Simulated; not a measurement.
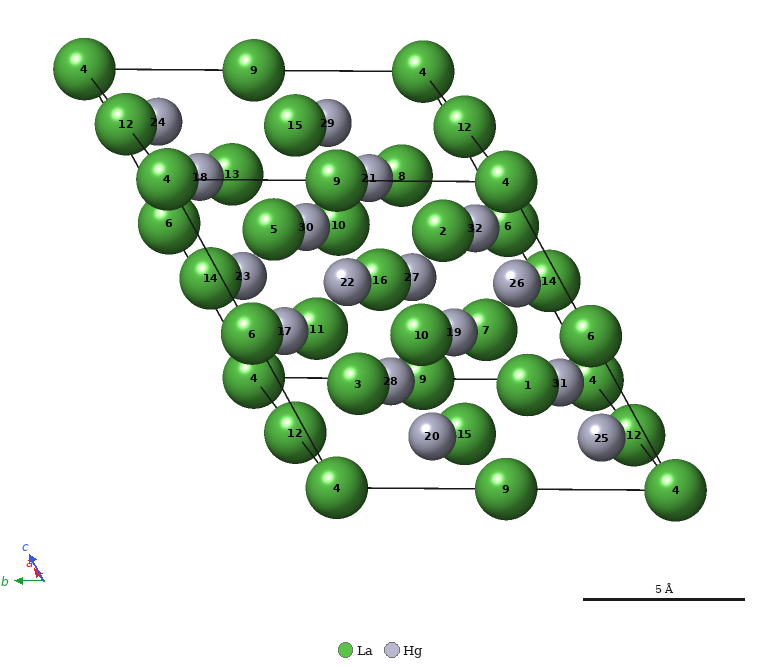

*The structure (spheres-only view of the cell of the calculation, seen at an oblique angle; atoms are numbered from 1 in the order of the input). An atom can appear more than once, as a periodic image.*

**LaHg: single-point calculation (part 1 of 2)**

The run: single-point calculation of LaHg (Pm-3m, 32 atoms in the cell). Method and program: DFT r2SCAN, scalar-relativistic, plane waves, PAW, no spin polarisation.

The structure was built on a prototype by a generator; it need not be a known phase. It belongs to a series of runs on one base structure; here: the perfect crystal in a cell of 32 atoms. Figures and captions count atoms from 1; the log counts them from 0 in places.

Input:
```yaml
crystal:
  lattice:
    - [-7.7960254786, 0.0, -7.7960254786]
    - [-7.7960254786, 7.7960254786, 0.0]
    - [0.0, 7.7960254786, -7.7960254786]
  atoms:
    - { symbol: La, position: [0.25, 0.25, 0.25] }
    - { symbol: La, position: [0.25, 0.25, 0.75] }
    - { symbol: La, position: [0.25, 0.75, 0.25] }
    - { symbol: La, position: [0.0, 0.0, 0.0] }
    - { symbol: La, position: [0.25, 0.75, 0.75] }
    - { symbol: La, position: [0.0, 0.0, 0.5] }
    - { symbol: La, position: [0.75, 0.25, 0.25] }
    - { symbol: La, position: [0.75, 0.25, 0.75] }
    - { symbol: La, position: [0.0, 0.5, 0.0] }
    - { symbol: La, position: [0.0, 0.5, 0.5] }
    - { symbol: La, position: [0.75, 0.75, 0.25] }
    - { symbol: La, position: [0.5, 0.0, 0.0] }
    - { symbol: La, position: [0.75, 0.75, 0.75] }
    - { symbol: La, position: [0.5, 0.0, 0.5] }
    - { symbol: La, position: [0.5, 0.5, 0.0] }
    - { symbol: La, position: [0.5, 0.5, 0.5] }
    - { symbol: Hg, position: [0.375, 0.875, 0.375] }
    - { symbol: Hg, position: [0.375, 0.875, 0.875] }
    - { symbol: Hg, position: [0.375, 0.375, 0.375] }
    - { symbol: Hg, position: [0.125, 0.625, 0.125] }
    - { symbol: Hg, position: [0.375, 0.375, 0.875] }
    - { symbol: Hg, position: [0.125, 0.625, 0.625] }
    - { symbol: Hg, position: [0.875, 0.875, 0.375] }
    - { symbol: Hg, position: [0.875, 0.875, 0.875] }
    - { symbol: Hg, position: [0.125, 0.125, 0.125] }
    - { symbol: Hg, position: [0.125, 0.125, 0.625] }
    - { symbol: Hg, position: [0.875, 0.375, 0.375] }
    - { symbol: Hg, position: [0.625, 0.625, 0.125] }
    - { symbol: Hg, position: [0.875, 0.375, 0.875] }
    - { symbol: Hg, position: [0.625, 0.625, 0.625] }
    - { symbol: Hg, position: [0.625, 0.125, 0.125] }
    - { symbol: Hg, position: [0.625, 0.125, 0.625] }
basis:
  ecutwfc: 500
  xc_grid: 3
kpoints:
  mp_grid: { grid: [3, 3, 3], shift: [0.0, 0.0, 0.0] }
hamiltonian:
  xc: r2scan
scf:
  occupations: { method: gaussian, width: 0.05 }
output:
  forces: true
  stress: true
  eigenvalues: true
```

Hardware: 8 threads of Arm Neoverse V2, 24 GiB of memory available, shared host.

Launched with:
```bash
dft run input.yaml --threads 8 --pin off --max-ram 14336MiB --backend cpu --events-out ev --progress --plain --runs-dir out
```

Log:
```
Engine: dft, aarch64-unknown-linux-gnu
Pseudopotentials: kind: paw
Pseudopotential: La, paw, valence charge 11, recommended cutoff 500 eV (meta_gga), La.paw
Pseudopotential: Hg, paw, valence charge 20, recommended cutoff 500 eV (meta_gga), Hg.paw
Functional definition: r2SCAN
  parameter k0 = 0.174
  parameter k1 = 0.065
  parameter a1 = 4.9479
  exchange = r2scan_x(k0 = k0, k1 = k1, a1 = a1)
  correlation = r2scan_c
Crystal: 32 atoms, lattice volume = 947.654 Å³
Basis set: ecut = 500 eV, 24045 PW (Γ), exchange–correlation on 243×243×243 points (27 copies of the dense FFT grid, shifted against one another)
Bands: 298, of which v1, the nominal top of the filled ones, is band 248 counted from 1 (247 counted from 0)
Symmetry: 768 space group operations
Space group: Pm-3m (ITA 221), of the structure as read, at distance tolerance 9.8e-5 Å
k-points: 4 of 27
Non-local potential: La, projectors of the file, l = 0: 3, l = 1: 2, l = 2: 2, l = 3: 3
Non-local potential: Hg, projectors of the file, l = 0: 3, l = 1: 2, l = 2: 2, l = 3: 1
PAW form: soft (Blöchl's): semilocal exchange-correlation on the pseudo side does not see the compensation charge
PAW frozen core: La, regenerated for the run's functional (the file was generated under x = pbe(κ = 0.804, μ = 0.2195149727645171), c = pbe(β = 0.06672455060314922))
PAW frozen core: Hg, regenerated for the run's functional (the file was generated under x = pbe(κ = 0.804, μ = 0.2195149727645171), c = pbe(β = 0.06672455060314922))
PAW one-centre angular grid: La, 974 points (default); XC on 160 Gauss nodes
PAW one-centre angular grid: Hg, 590 points (default); XC on 160 Gauss nodes
Initial density: superposition of atomic densities (neutral atoms: chi_scale 0, normalization atom), corrected by the library's trained network
Initial wavefunctions: pseudopotential atomic-orbital guess
Functional: x = r2scan, c = r2scan; τ floored in thin density (d = 2e-4 eV/Å³)
SCF iter   1: F=—  HF=-321497.832096 eV  |F-HF|=—  |Δ(HF+E_count)|=         —  Δρ=9.23e-3  dr2=1.84e0  dr2_τ=9.01e-2  ethr=1.77e-3  ⟨swp⟩=9.2  Hψ=4863  notcnv=0
preconditioner: auto → Kerker (q_TF=auto, 2.449 Å⁻¹)  [metal: Δε(μ)=0.027 eV  Ē_g=10.697 eV  σ=0.050 eV  W_gap=0.29  n_scr=258 (ndim 8)  ℏωp=22.1 eV  f_vac=0.000  D(μ)=52.34/eV (n_scr^D=530)]
SCF iter   2: F=—  HF=-321498.523518 eV  |F-HF|=—  |Δ(HF+E_count)|=   6.91e-1  Δρ=5.30e-3  dr2=7.37e-1  dr2_τ=1.30e-2  ethr=3.70e-4  ⟨swp⟩=3.8  Hψ=2150  notcnv=0  defer=132
SCF iter   3: F=—  HF=-321498.380970 eV  |F-HF|=—  |Δ(HF+E_count)|=   1.43e-1  Δρ=1.41e-3  dr2=3.53e-2  dr2_τ=2.53e-3  ethr=1.49e-4  ⟨swp⟩=4.0  Hψ=2076  notcnv=0  defer=132
SCF iter   4: F=—  HF=-321498.384587 eV  |F-HF|=—  |Δ(HF+E_count)|=   3.62e-3  Δρ=5.22e-4  dr2=4.78e-3  dr2_τ=8.13e-5  ethr=7.13e-6  ⟨swp⟩=2.2  Hψ=2163  notcnv=0  defer=132
SCF iter   5: F=—  HF=-321498.385146 eV  |F-HF|=—  |Δ(HF+E_count)|=   5.59e-4  Δρ=1.81e-4  dr2=4.65e-4  dr2_τ=1.46e-5  ethr=9.64e-7  ⟨swp⟩=2.0  Hψ=1709  notcnv=0  defer=132
SCF iter   6: F=—  HF=-321498.385360 eV  |F-HF|=—  |Δ(HF+E_count)|=   2.14e-4  Δρ=4.48e-5  dr2=4.87e-5  dr2_τ=1.91e-6  ethr=9.38e-8  ⟨swp⟩=2.0  Hψ=1756  notcnv=0  defer=132
SCF iter   7: F=—  HF=-321498.386747 eV  |F-HF|=—  |Δ(HF+E_count)|=   1.39e-3  Δρ=1.19e-5  dr2=1.74e-6  dr2_τ=4.88e-8  ethr=9.82e-9  ⟨swp⟩=2.0  Hψ=1877  notcnv=0  defer=132
SCF iter   8: F=—  HF=-321498.386749 eV  |F-HF|=—  |Δ(HF+E_count)|=   1.51e-6  Δρ=3.56e-6  dr2=1.38e-7  dr2_τ=1.25e-8  ethr=3.51e-10  ⟨swp⟩=2.0  Hψ=2075  notcnv=0  defer=132
SCF iter   9: F=-321498.386749 eV  HF=-321498.386749 eV  |F-HF|=8.73e-10  |Δ(HF+E_count)|=   1.12e-7  Δρ=1.30e-6  dr2=2.77e-8  dr2_τ=2.78e-10  ethr=2.02e-11  ⟨swp⟩=16.8  Hψ=5825  notcnv=0
SCF 1 converged in 9 iterations: F = -321498.386749 eV  dr2 = 2.77e-8
  greatest PAW one-centre occupation: 1.001 electrons in one spin orbital (limit 2), on the Hg atom at site 31 (counted from 0), in its partial waves of l = 0
```

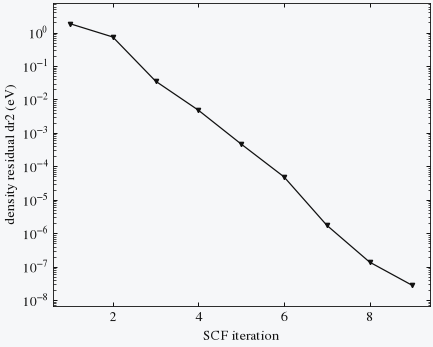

*Convergence of the self-consistent field: density residual dr2 against the SCF iteration.*

The residual falls at every step.

```
SCF converged after 9 iterations
Free energy (F): -321498.386749 eV
Harris-Foulkes:  -321498.386749 eV  (|F-HF|=8.73e-10)
Internal energy: -321498.314817 eV  (E = F + TS)
E sigma→0 (E₀):  -321498.350783 eV
Entropy (-TS):   -0.071933 eV (-2.248 meV/atom)
Fermi energy:    13.352134 eV
--- Per-component energies (eV) ---
  E_band       = -7713.059597
  E_kinetic    = 12727.553882
  E_local      = -53578.685570  (includes V_loc(G=0)·N_el)
  E_nonlocal   = 2640.582795
  E_hartree    = 22805.593330
  E_xc         = -5457.279139
  E_vxc        = -7228.548556  (∫ρ·V_xc dr)
  E_paw        = -246521.158431  (= ΣΔE_a)
  E_vpaw       = -8344.593585  (= ΣTr[D̂ρ^β])
  E_aug_tail   = 0.005980  (compensation charges beyond the density's cutoff)
  E_vtau       = 459.459757  (kinetic-family band-sum trace: ∫τ·v_τ [+ j·A + Jᵃ·Aᵃ] dr)
  E_ewald      = -54113.641018
  E_core_change = -1.286645  (= ΣΔE_core)
  E_smearing   = -0.071933  (= −TS)
  E_closure    = -0.000000  (closes the sum)
  Σ components = -321498.386749   (vs F -321498.386749, Δ=0.00e0)
--- Forces (eV/Å), atoms counted from 1 ---
  atom   1  La    -0.00000000     0.00000000     0.00000000
  atom   2  La     0.00000000     0.00000000    -0.00000000
  atom   3  La     0.00000000    -0.00000000     0.00000000
  atom   4  La    -0.00000000    -0.00000000    -0.00000000
  atom   5  La     0.00000000     0.00000000     0.00000000
  atom   6  La    -0.00000000     0.00000000    -0.00000000
  atom   7  La    -0.00000000    -0.00000000     0.00000000
  atom   8  La    -0.00000000     0.00000000     0.00000000
  atom   9  La    -0.00000000     0.00000000     0.00000000
  atom  10  La     0.00000000     0.00000000     0.00000000
  atom  11  La     0.00000000     0.00000000    -0.00000000
  atom  12  La    -0.00000000     0.00000000    -0.00000000
  atom  13  La     0.00000000     0.00000000    -0.00000000
  atom  14  La    -0.00000000     0.00000000     0.00000000
  atom  15  La     0.00000000     0.00000000     0.00000000
  atom  16  La     0.00000000     0.00000000    -0.00000000
  atom  17  Hg    -0.00000000    -0.00000000    -0.00000000
  atom  18  Hg    -0.00000000    -0.00000000     0.00000000
  atom  19  Hg     0.00000000    -0.00000000     0.00000000
  atom  20  Hg     0.00000000    -0.00000000    -0.00000000
  atom  21  Hg     0.00000000    -0.00000000     0.00000000
  atom  22  Hg    -0.00000000    -0.00000000    -0.00000000
  atom  23  Hg     0.00000000     0.00000000     0.00000000
  atom  24  Hg     0.00000000    -0.00000000    -0.00000000
  atom  25  Hg    -0.00000000     0.00000000     0.00000000
  atom  26  Hg    -0.00000000    -0.00000000     0.00000000
  atom  27  Hg     0.00000000    -0.00000000    -0.00000000
  atom  28  Hg     0.00000000     0.00000000    -0.00000000
  atom  29  Hg     0.00000000    -0.00000000     0.00000000
  atom  30  Hg    -0.00000000     0.00000000    -0.00000000
  atom  31  Hg     0.00000000     0.00000000     0.00000000
  atom  32  Hg    -0.00000000     0.00000000     0.00000000
  max |Σ_I F_I| component: 4.46e-25 eV/Å
--- Stress (GPa, compression-positive) ---
       -0.023450       0.000000       0.000000
       -0.000000      -0.023450      -0.000000
       -0.000000       0.000000      -0.023450
  P = ⅓ Tr σ = -0.0235 GPa (-0.235 kbar)
--- Band table (eV) ---
```

The r2SCAN single point behind this (32 atoms in its input) took 24 s (wall time) on 8 threads of Arm Neoverse V2. The machine was shared, and the program was a development build.
